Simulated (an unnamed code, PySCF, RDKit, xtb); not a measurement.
# Solving GaGeHCl2O, step by step, part 3 of 3

Given the formula GaGeHCl2O and nothing else, which arrangement of the atoms is the most stable in the gas at 298.15 K, and what are its properties?

xtb, the unnamed code and PySCF; isolated molecules. The steps go on from the part before.

### 15 Frequencies after a tight-binding relaxation (GFN2-xTB)

Contents of start.xyz:

```xyz
6
c886b
Cl    -0.151896    -0.204028     2.750793
Cl     1.249856    -2.804202     0.429404
Ga    -0.612763    -1.733577     0.768449
Ge    -1.621693    -1.926652     3.610247
O     -1.687679    -2.649612     2.026621
H     -1.296419    -0.866901    -0.327328
```

Started as:

```console
$ xtb start.xyz --gfn 2 --ohess tight
```

Log (excerpt; [...] marks lines left out):

```text
[...]
         ::                     SUMMARY                     ::
         :::::::::::::::::::::::::::::::::::::::::::::::::::::
         :: total energy             -17.035270217395 Eh    ::
         :: gradient norm              0.000136852896 Eh/a0 ::
         :: HOMO-LUMO gap              4.149998928428 eV    ::
         ::.................................................::
         :: SCC energy               -17.055115708031 Eh    ::
         :: -> isotropic ES            0.031143539895 Eh    ::
         :: -> anisotropic ES         -0.003509677784 Eh    ::
         :: -> anisotropic XC         -0.000977085543 Eh    ::
         :: -> dispersion             -0.006498416586 Eh    ::
         :: repulsion energy           0.019845490637 Eh    ::
         :: add. restraining           0.000000000000 Eh    ::
         :: total charge              -0.000000000000 e     ::
         :::::::::::::::::::::::::::::::::::::::::::::::::::::
[...]
          | TOTAL ENERGY              -17.035270217413 Eh   |
          | TOTAL ENTHALPY            -17.014662503439 Eh   |
          | TOTAL FREE ENERGY         -17.058592237926 Eh   |
          | GRADIENT NORM               0.000136632995 Eh/α |
[...]
```

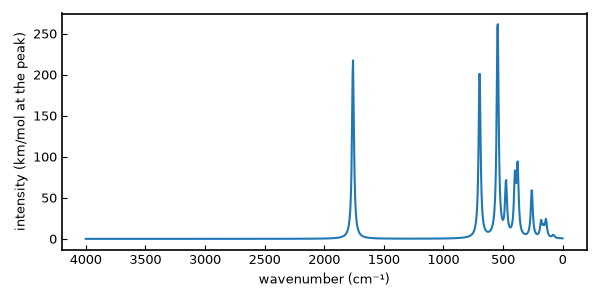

Harmonic infrared spectrum, unscaled, lines broadened by 10 cm⁻¹.

### 16 Electronic excitations (TD-CAM-B3LYP/def2-SVPD)

An in-house driver calls PySCF's response routines at TD-CAM-B3LYP/def2-SVPD; it has no typed input.

Log:

```text
coarse grid: 35120 points
cycle   1  E = -4997.4281090398  dE = -8.493e-01  |g| = 1.090e+00  |ddm| = 3.112e+00
cycle   2  E = -4996.7694682298  dE =  6.586e-01  |g| = 2.108e+00  |ddm| = 2.987e+00
cycle   3  E = -4997.6319141442  dE = -8.624e-01  |g| = 3.403e-01  |ddm| = 1.965e+00
cycle   4  E = -4997.6552870813  dE = -2.337e-02  |g| = 7.644e-02  |ddm| = 4.040e-01
cycle   5  E = -4997.6561406449  dE = -8.536e-04  |g| = 1.647e-02  |ddm| = 8.793e-02
cycle   6  E = -4997.6562063460  dE = -6.570e-05  |g| = 4.387e-03  |ddm| = 2.196e-02
cycle   7  E = -4997.6562116038  dE = -5.258e-06  |g| = 1.117e-03  |ddm| = 7.834e-03
final grid: 66400 points
cycle   8  E = -4997.6561267753  dE = -2.427e-07  |g| = 1.225e-03  |ddm| = 3.739e-03
cycle   9  E = -4997.6561265668  dE =  2.084e-07  |g| = 1.732e-03  |ddm| = 2.496e-03
cycle  10  E = -4997.6561270212  dE = -4.544e-07  |g| = 2.815e-04  |ddm| = 1.522e-03
cycle  11  E = -4997.6561270366  dE = -1.539e-08  |g| = 6.230e-05  |ddm| = 2.627e-04
cycle  12  E = -4997.6561270382  dE = -1.665e-09  |g| = 2.482e-05  |ddm| = 1.681e-04
cycle  13  E = -4997.6561270384  dE = -1.628e-10  |g| = 4.800e-06  |ddm| = 5.626e-05
converged SCF energy = -4997.6561270384

Static polarisability (au): isotropic 86.388, principal 76.580 82.332 100.252

Singlet excitations
state   eV       nm        f      main configurations
  1   4.7717    259.8   0.02952   H->L 0.63, H-2->L 0.33
  2   5.1747    239.6   0.00314   H-4->L 0.61, H-5->L 0.20
  3   5.6556    219.2   0.00583   H-5->L 0.30, H-4->L 0.29, H-1->L 0.29
  4   5.9000    210.1   0.00633   H-2->L 0.54, H->L 0.33
  5   6.0997    203.3   0.00258   H-1->L 0.48, H-5->L 0.25, H-2->L 0.09
  6   6.1203    202.6   0.02371   H-3->L 0.69, H-7->L 0.09
  7   6.3702    194.6   0.12446   H->L+1 0.55, H-2->L+1 0.15, H-5->L 0.09
  8   6.6642    186.0   0.00713   H-5->L+1 0.50, H-1->L+1 0.30, H-3->L+1 0.10

Triplet excitations (Tamm-Dancoff, eV): 3.5581 4.6853 4.9535
```

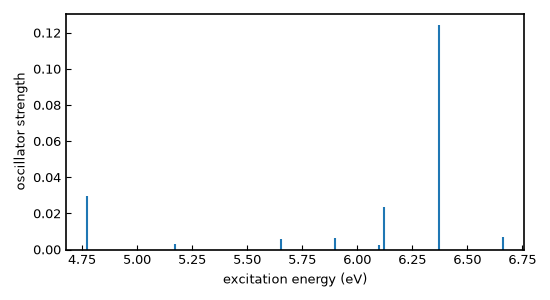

Vertical excitations as sticks.

The roots found:

| excited state | energy (eV) | strength |
| --- | --- | --- |
| 1 | 4.772 | 0.0295 |
| 2 | 5.175 | 0.0031 |
| 3 | 5.656 | 0.0058 |
| 4 | 5.900 | 0.0063 |
| 5 | 6.100 | 0.0026 |
| 6 | 6.120 | 0.0237 |
| 7 | 6.370 | 0.1245 |
| 8 | 6.664 | 0.0071 |

### 17 NMR shieldings (GIAO PBE0/pcSseg-1)

An in-house driver calls PySCF's response routines at GIAO PBE0/pcSseg-1; it has no typed input.

Log:

```text
coarse grid: 35120 points
cycle   1  E = -4996.5862553901  dE = -8.581e-01  |g| = 1.583e+00  |ddm| = 2.682e+00
cycle   2  E = -4994.9144433035  dE =  1.672e+00  |g| = 3.084e+00  |ddm| = 2.795e+00
cycle   3  E = -4996.7106270992  dE = -1.796e+00  |g| = 9.174e-01  |ddm| = 2.361e+00
cycle   4  E = -4996.8798749020  dE = -1.692e-01  |g| = 1.237e-01  |ddm| = 6.632e-01
cycle   5  E = -4996.8823677953  dE = -2.493e-03  |g| = 3.862e-02  |ddm| = 1.878e-01
cycle   6  E = -4996.8827078323  dE = -3.400e-04  |g| = 1.508e-02  |ddm| = 5.330e-02
cycle   7  E = -4996.8827641143  dE = -5.628e-05  |g| = 4.152e-03  |ddm| = 1.765e-02
cycle   8  E = -4996.8827667065  dE = -2.592e-06  |g| = 9.539e-04  |ddm| = 3.159e-03
final grid: 66400 points
cycle   9  E = -4996.8827036342  dE =  3.516e-07  |g| = 1.762e-03  |ddm| = 1.790e-03
cycle  10  E = -4996.8827012296  dE =  2.405e-06  |g| = 3.931e-03  |ddm| = 3.324e-03
cycle  11  E = -4996.8827041807  dE = -2.951e-06  |g| = 3.576e-04  |ddm| = 2.388e-03
cycle  12  E = -4996.8827041961  dE = -1.539e-08  |g| = 3.080e-05  |ddm| = 2.183e-04
cycle  13  E = -4996.8827041962  dE = -1.392e-10  |g| = 6.448e-06  |ddm| = 2.267e-05
converged SCF energy = -4996.8827041962

GIAO shielding tensors (ppm)
atom      isotropic    diamagn.    paramagn.     s11        s22        s33       span
  0 Cl     523.830    1149.129    -625.300    279.468    454.439    837.582    558.114
  1 Cl     882.798    1148.860    -266.062    768.103    858.718   1021.574    253.470
  2 Ga    1503.985    2638.316   -1134.331   1307.475   1432.740   1771.740    464.265
  3 Ge    1068.292    2753.415   -1685.123    327.492    996.562   1880.820   1553.328
  4 O     -120.111     407.616    -527.727   -441.155     28.969     51.852    493.007
  5 H       25.611      27.441      -1.830     18.689     20.392     37.753     19.064
```

Isotropic shieldings (absolute, not shifts):

| atoms | shielding (ppm) |
| --- | --- |
| Cl1 | 523.8 |
| Cl2 | 882.8 |
| Ga3 | 1504.0 |
| Ge4 | 1068.3 |
| O5 | -120.1 |
| H6 | 25.61 |

### 18 The cation at the same geometry (PBE0/def2-TZVPD)

Contents of input.yaml:

```yaml
crystal:
  periodic: [false, false, false]
  atoms:
    - symbol: Cl
      position_ang: [-0.151896, -0.204028, 2.750793]
    - symbol: Cl
      position_ang: [1.249856, -2.804202, 0.429404]
    - symbol: Ga
      position_ang: [-0.612763, -1.733577, 0.768449]
    - symbol: Ge
      position_ang: [-1.621693, -1.926652, 3.610247]
    - symbol: O
      position_ang: [-1.687679, -2.649612, 2.026621]
    - symbol: H
      position_ang: [-1.296419, -0.866901, -0.327328]
basis:
  gaussian:
    orbitals: def2-TZVPD
total_charge: 1
magnetization:
  spin_polarized: true
  initial_magnetization: 1
hamiltonian:
  xc: {name: PBE0}
```

Started as:

```console
$ dft run input.yaml --threads 2 --pin off --max-ram 4350MiB --events-out events.jsonl --progress --plain --runs-dir runs
```

Log (excerpt; [...] marks lines left out):

```text
Warning: RAYON_NUM_THREADS=2 ignored (pool sized by the plan → 2); use --threads N
[... 2 set-up lines as earlier in the session ...]
[...]
1701 factors; their error is unknown
[...]
mean field -135976.32650128 eV, -4997.0378308576 hartree, gradient 6.8e-6 eV, S^2 0.757828; 6 other end points of the search recorded, 0 dependent functions left out
reference -135976.32655346 eV, -4997.0378327752 hartree; 53, 52 occupied and 196, 197 virtual orbitals, 1701 factors
Total energy: -135976.32655346 eV, -4997.0378327752 hartree
```

Wall time 51 s (2 threads of Intel Xeon 6975P-C (Granite Rapids), shared host); peak memory 1.2 GiB.

Difference from the parent: 10.31 eV.

### 19 The anion at the same geometry (PBE0/def2-TZVPD)

input.yaml, as its differences from that of step 18:

```diff
@@ -18,3 +18,3 @@
     orbitals: def2-TZVPD
-total_charge: 1
+total_charge: -1
 magnetization:
@@ -23,2 +23,4 @@
 hamiltonian:
-  xc: {name: PBE0}
+  xc: pbe0
+scf:
+  lower_state_search: off
```

Started as:

```console
$ dft run input.yaml --threads 2 --pin off --max-ram 4350MiB --events-out events.jsonl --progress --plain --runs-dir runs
```

Log (excerpt; [...] marks lines left out):

```text
Warning: RAYON_NUM_THREADS=2 ignored (pool sized by the plan → 2); use --threads N
[... 2 set-up lines as earlier in the session ...]
[...]
1701 factors; their error is unknown
[...]
mean field -135987.78251819 eV, -4997.4588317140 hartree, gradient 6.8e-6 eV, S^2 0.755283; 0 other end points of the search recorded, 0 dependent functions left out
reference -135987.78256271 eV, -4997.4588333500 hartree; 54, 53 occupied and 195, 196 virtual orbitals, 1701 factors
Total energy: -135987.78256271 eV, -4997.4588333500 hartree
Checks for a lower state left out: stability, starts, cluster_reference, orbital_swaps, neighbouring_geometries, increment
```

Run time: 14 s. Hardware: 2 threads of Intel Xeon 6975P-C (Granite Rapids), shared host; peak memory 1 GiB.

Parent less the species with the added electron: 1.14 eV.

### 20 The triplet at the same geometry (PBE0/def2-TZVPD)

input.yaml, as its differences from that of step 19:

```diff
@@ -18,9 +18,6 @@
     orbitals: def2-TZVPD
-total_charge: -1
 magnetization:
   spin_polarized: true
-  initial_magnetization: 1
+  initial_magnetization: 2
 hamiltonian:
-  xc: pbe0
-scf:
-  lower_state_search: off
+  xc: {name: PBE0}
```

Started as:

```console
$ dft run input.yaml --threads 2 --pin off --max-ram 4350MiB --events-out events.jsonl --progress --plain --runs-dir runs
```

Log (excerpt; [...] marks lines left out):

```text
Warning: RAYON_NUM_THREADS=2 ignored (pool sized by the plan → 2); use --threads N
[... 2 set-up lines as earlier in the session ...]
[...]
1701 factors; their error is unknown
[...]
mean field -135983.19964144 eV, -4997.2904140999 hartree, gradient 3.6e-5 eV, S^2 2.005330; 4 other end points of the search recorded, 0 dependent functions left out
reference -135983.19969432 eV, -4997.2904160431 hartree; 54, 52 occupied and 195, 197 virtual orbitals, 1701 factors
Total energy: -135983.19969432 eV, -4997.2904160431 hartree
```

Wall time 36 s (2 threads of Intel Xeon 6975P-C (Granite Rapids), shared host); peak memory 1.1 GiB.

It lies 3.44 eV above the singlet.

### 21 Results

This closing draws on all 3 parts.

```
                                               quantity                                                                                value
                                 lowest structure found                                                [Cl][GaH]1[O][Ge][Cl]1 ‡, singlet, C1
                                          next finalist                          [Cl][Ge]([Cl])[OH][Ga] ‡, singlet, 8.1 kcal/mol higher in G
              share at equilibrium, among the finalists                                                                              100.0 %
                                                 funnel  78 starts, 50 minima at GFN2-xTB, 15 screening runs, 1 rescued, 6 relaxed, 2 ranked
harmonic wavenumbers, lowest and highest (B3LYP/6-31G*)                                                                     60 and 2009 cm⁻¹
                    rotational constants, same geometry                                                       0.07856, 0.02679, 0.02422 cm⁻¹
                        dipole moment (PBE0/def2-TZVPD)                                                                               3.83 D
                          HOMO energy (PBE0/def2-TZVPD)                                                                             -8.49 eV
                          LUMO energy (PBE0/def2-TZVPD)                                                                             -2.92 eV
                        HOMO–LUMO gap (PBE0/def2-TZVPD)                                                                              5.57 eV
             lowest excitation (TD-CAM-B3LYP/def2-SVPD)                                                                  4.77 eV (f = 0.030)
           strongest of the states computed, same level                                                                  6.37 eV (f = 0.124)
    lowest triplet excitation, same level, Tamm-Dancoff                                                                              3.56 eV
                             vertical ionisation energy                                                                             10.31 eV
                             vertical electron affinity                                                                              1.14 eV
                          vertical triplet less singlet                                                                             +3.44 eV
```

In words: The lowest structure found is `[Cl][GaH]1[O][Ge][Cl]1` ‡. The margin of 8.1 kcal/mol over the next finalist is beyond the usual error of the last level; it says nothing of structures that weren't ranked. HF/STO-3G, r2SCAN-D4/def2-SVP, HF/def2-SVP and MP2/def2-SVP already put its bonding pattern lowest among the structures in one piece; GFN2-xTB favours the singlet [Cl][Ge]([Cl])[OH][Ga] ‡ (c988c, not a finalist); B3LYP/6-31G* favours the singlet [Cl][Ge]([Cl])[OH][Ga] ‡. One minimum inside the window was never screened. Lowest found is not proven lowest: the search is finite, and each finalist counts with one conformer. Patterns outside the rules of the enumeration were met only by chance. The lowest isomer need not be the one that is made and kept in a bottle, which depends on barriers.

‡ marks the bonded skeleton alone, with all bonds drawn single: no Lewis structure was assigned that passes a check against the bond lengths.
